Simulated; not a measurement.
## Single-point calculation of TaSi₃

TaSi₃ (4 atoms in the cell), set up with DFT, PBE, plane waves, PAW.

The structure was made by swapping elements on the sites of another compound; it need not be a known phase.

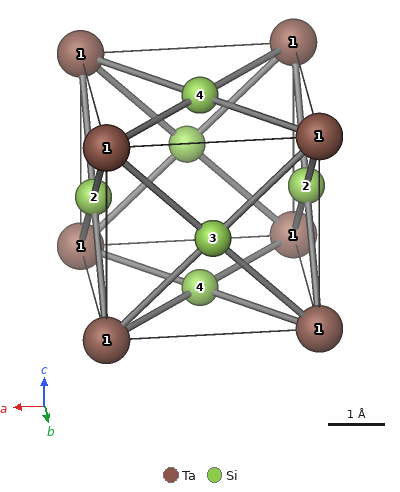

*The structure (ball-and-stick view of the cell of the calculation, seen at an oblique angle; atoms are numbered from 1 in the order of the input).*

## Input
```yaml
crystal:
  lattice:
    - [3.8915568079, 0.0, 0.0]
    - [0.0, 3.8915568079, 0.0]
    - [0.0, 0.0, 3.8915568079]
  atoms:
    - { symbol: Ta, position: [0.0, 0.0, 0.0] }
    - { symbol: Si, position: [0.0, 0.5, 0.5] }
    - { symbol: Si, position: [0.5, 0.0, 0.5] }
    - { symbol: Si, position: [0.5, 0.5, 0.0] }
basis:
  ecutwfc: 420
kpoints:
  mp_grid: { grid: [12, 12, 12] }
hamiltonian:
  xc: pbe
scf:
  occupations: { method: gaussian, width: 0.1 }
  max_iter: 50
output:
  forces: true
  eigenvalues: true
  stress: true
magnetization:
  spin_polarized: many
```

Launched with:
```bash
dft run input.yaml --threads 1 --pin off --max-ram 2560MiB --backend cpu --events-out ev --progress --plain --runs-dir out
```

## Log
```
Error: YAML parse error: error: line 25 column 19: invalid boolean (strict mode expects true/false)
  --> <input>:25:19
   |
23 |   stress: true
24 | magnetization:
25 |   spin_polarized: many
   |                   ^ invalid boolean (strict mode expects true/false)
```

## What the run reported

- outcome: refused by the program
- space group (tolerance 0.01 Å): Pm-3m (221)
- hardware: 1 thread of Arm Neoverse V1, 24 GiB of memory available, shared host

## What went wrong

The input was spoiled on purpose: a value of the wrong type (`magnetization.spin_polarized`). The program refused the input: “YAML parse error: error: line 25 column 19: invalid boolean (strict mode expects true/false) --> <input>:25:19 | 23 | stress: true 24 | magnetization: 25 | spin_polarized: many | ^ invalid boolean (strict mode expects true/false)”

Time and hardware: the run behind this (4 atoms in its input) lasted 0.02 s of wall time on one thread of Arm Neoverse V1. The machine was shared, so the time is rough. The program was a development build.
